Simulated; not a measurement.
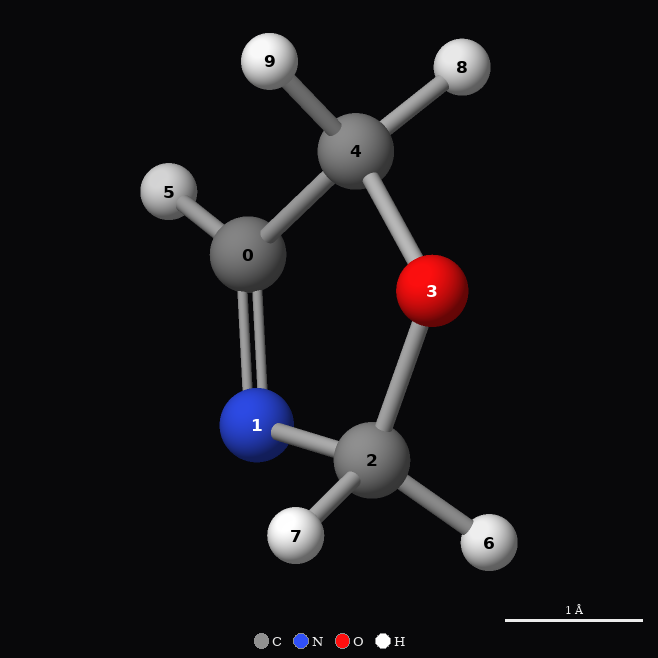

Starting geometry of the run. Atoms are numbered from 0, in the order of the input.

Input file:

```yaml
crystal:
  periodic: [false, false, false]
  atoms:
    - {symbol: C, position_ang: [-0.913663, 0.543156, 0.322014]}
    - {symbol: N, position_ang: [-0.950642, -0.693122, 0.577011]}
    - {symbol: C, position_ang: [0.286989, -1.260428, 0.112046]}
    - {symbol: O, position_ang: [1.074894, -0.221155, -0.457735]}
    - {symbol: C, position_ang: [0.350837, 0.980354, -0.348333]}
    - {symbol: H, position_ang: [-1.733903, 1.209828, 0.574961]}
    - {symbol: H, position_ang: [0.083823, -2.032084, -0.640395]}
    - {symbol: H, position_ang: [0.823037, -1.721256, 0.950776]}
    - {symbol: H, position_ang: [0.162614, 1.421734, -1.337057]}
    - {symbol: H, position_ang: [0.899014, 1.721970, 0.249711]}
basis:
  gaussian: {orbitals: def2-SVP}
hamiltonian: {xc: {name: r2SCAN}, dispersion: d3bjatm}
md: {timestep: 1 fs, n_steps: 50, ensemble: nve, temperature: 1500, initial_velocities: maxwell_boltzmann, seed: 731}
```

It was started with:

```sh
dft run in.yaml --threads 2 --pin off --events-out ev --progress --plain --max-ram 4352MiB
```

What the program printed (its end):

```
mean field -6718.41779047 eV, -246.8972998925 hartree, gradient 9.7e-6 eV, S^2 0.000000; 1 other end points of the search recorded, 0 dependent functions left out
the calculation of the forces begins
reference -6718.41779932 eV, -246.8973002178 hartree; 19, 19 occupied and 76, 76 virtual orbitals, 1079 factors
md step    50: t =    50.00 fs  T =   426.8 K  F+E_penalty+E_count = -6718.46663289 eV  E_kin = 0.441384 eV  conserved = -6718.02524918 eV  (49 SCF iters, 3 dispersion substeps)
Total energy: -6718.46664174 eV, -246.8990951438 hartree
Atom 0 at    -0.908184     0.567441     0.449035 Å, force    -0.637491    -1.744628    -1.431529 eV/Å
Atom 1 at    -1.009015    -0.731037     0.431035 Å, force     1.391093     1.291126     2.504806 eV/Å
Atom 2 at     0.317234    -1.255799     0.206408 Å, force     0.453189    -0.043503    -0.789791 eV/Å
Atom 3 at     1.034133    -0.235613    -0.512203 Å, force     0.588509    -0.159650     0.067105 eV/Å
Atom 4 at     0.404518     1.027600    -0.384809 Å, force    -0.671602    -0.396647     1.109875 eV/Å
Atom 5 at    -1.789673     1.005161     0.992992 Å, force     0.812868     0.887432    -1.071093 eV/Å
Atom 6 at     0.208097    -2.225089    -0.339316 Å, force     0.513435     0.564561    -0.357263 eV/Å
Atom 7 at     0.974780    -1.492535     1.121376 Å, force    -1.469382     0.187261    -0.338146 eV/Å
Atom 8 at     0.242596     1.305752    -1.468393 Å, force    -0.538381     0.675105     1.064506 eV/Å
Atom 9 at     0.991577     1.855718     0.181016 Å, force    -0.442237    -1.261057    -0.758468 eV/Å
Dipole moment:     0.005596     0.280568     0.091088 e Å
```

Self-consistency was reached.

Cost: the calculation behind this (10 atoms in its input) took 96 s of wall time on 2 threads of AMD EPYC 7B13. The host was shared, so the time is rough. The program was a development build.
